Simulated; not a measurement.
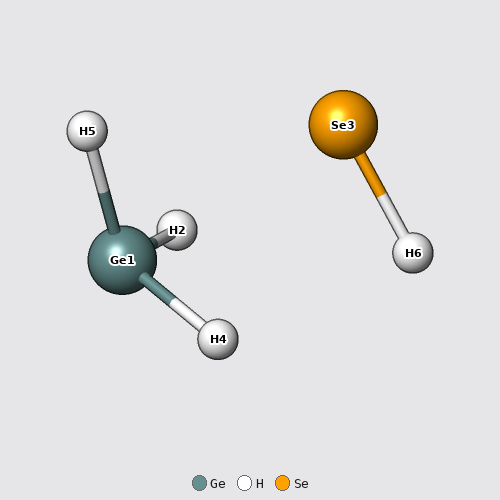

The system is the reacting system GeH4Se (fragments GeH₂ + H₂Se where the first distance is long, GeH₄Se where the second is long); the picture shows the reference structure. Coordinates scanned: (1) distance Ge1–Se3 (bond that forms); (2) distance H2–Se3 (bond that breaks). Relaxed at each point: all other coordinates. The scan uses a 10 × 10 grid. Points are written as (first, second). Energies: kJ/mol, counted from a guessed transition structure relaxed with its forming and breaking bonds held. Energies and slopes of some neighbouring points disagree (a jump in structure or state, or too coarse a mesh). The reference is spin-restricted, so regions where a bond is pulled apart into radicals lie too high. Theory: RKS B3LYP-D4/def2-SVP.

Its coordinates:

```
atom    x (Å)    y (Å)    z (Å)
  Ge   1.1767   0.2924   0.1051
   H   0.1093   0.1574  -1.1590
  Se  -1.5059  -0.8555  -0.5833
   H   0.6429   1.0300   1.3702
   H   1.6954  -1.0907   0.6029
   H  -2.1184   0.4665  -0.3360
```

Range: distance Ge1–Se3 (bond that forms) from 2.160 to 3.660 Å; distance H2–Se3 (bond that breaks) from 1.359 to 3.159 Å.

What landscape does the calculation give?

Answer. The lowest grid point is at (2.389 Å, 3.159 Å), −198 kJ/mol from a guessed transition structure relaxed with its forming and breaking bonds held. It lies at the edge of the scanned range, so the true minimum may lie outside. Some other grid points that lie below all their computed neighbours, which need not make them true minima: (2.704 Å, 1.474 Å) (138 kJ/mol higher). The highest grid point, (2.160 Å, 1.634 Å), lies 326 kJ/mol above the lowest.

```tsv
second ↓, first →	2.160	2.256	2.389	2.540	2.704	2.879	3.064	3.256	3.455	3.660
3.159	−164	−190	−198	−184	−154	−113	−67	−21	22	61
2.913	−158	−181	−186	−169	−137	−94	−49	−4	37	68
2.674	−137	−158	−162	−144	−111	−69	−26	13	45	71
2.443	−101	−122	−126	−109	−77	−41	−6	23	48	70
2.222	−52	−73	−79	−66	−43	−18	4	25	45	64
2.012	10	−15	−27	−26	−18	−8	5	19	35	52
1.815	77	43	15	−1	−9	−9	−3	6	18	30
1.634	127	79	35	6	−11	−17	−17	−12	−5	3
1.474	46	1	−36	−55	−60	−58	−51	−41	−32	−23
1.359	65	20	−17	−37	−42	−40	−33	−24	−15	−6
```

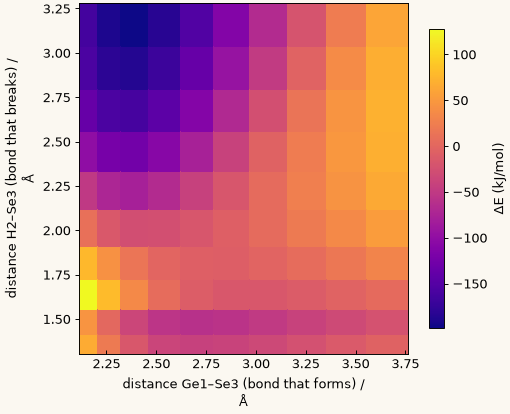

The picture shows one coloured cell a grid point.

The whole map (100 points run) took 42 min on 1 thread of Arm Neoverse N1, on a shared host.
